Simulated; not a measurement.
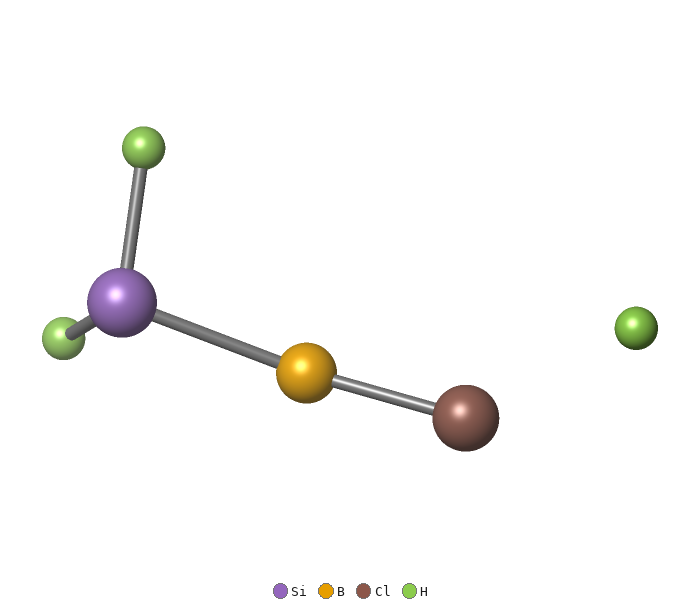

State: charge −1, singlet. The computed structure is the end point of a PBE0-D4/def2-TZVPD optimisation. No frequency run is at hand to confirm it as a minimum. Level of theory: RKS PBE0-D4/def2-TZVPPD.

> What is the HOMO energy (Kohn–Sham orbital)?

−0.46 eV.

The PBE0-D4/def2-TZVPPD run behind this (6 atoms in its input) needed 2.8 s of wall time on 2 threads of Arm Neoverse V2. The host was shared, so the time is rough. The program was a development build.
